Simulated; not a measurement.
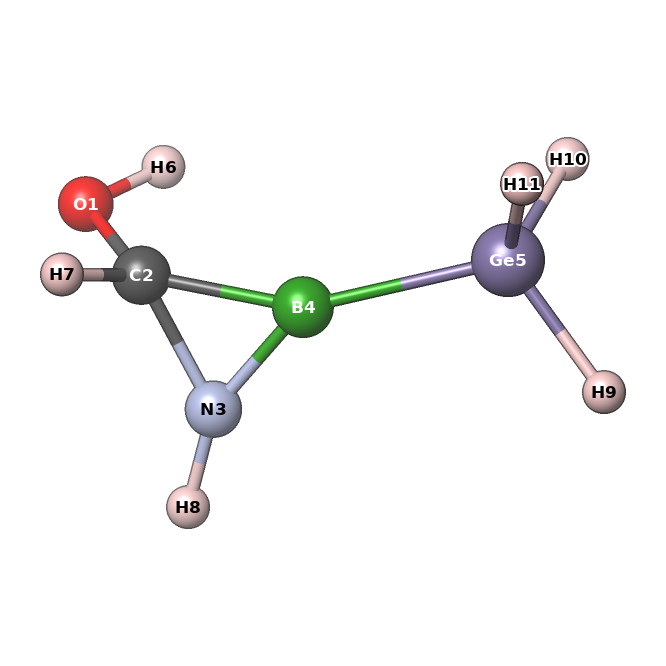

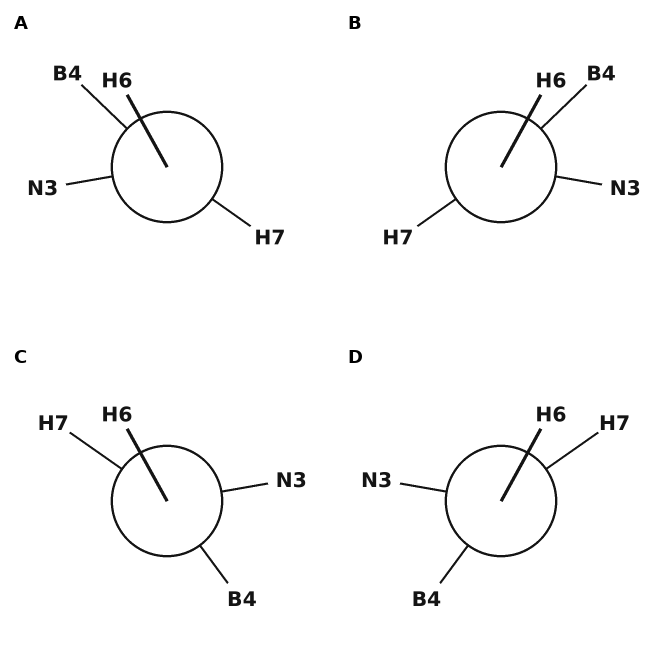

Atoms fade into the background with distance from the viewer. Bonds that would overlap in a projection are set slightly apart. The computed structure is the end point of a PBE-D4/def2-SVP optimisation. No frequency run is at hand to confirm it as a minimum.

Which Newman projection shows the view along O1–C2, with O1 in front?

A. The torsion angle H6–O1–C2–N3 is −71°, synclinal (gauche).

Run time: the run behind this (11 atoms in its input) needed 27 s of wall time on 4 threads of Arm Neoverse V2. The host was shared with other jobs. The program was a development build.
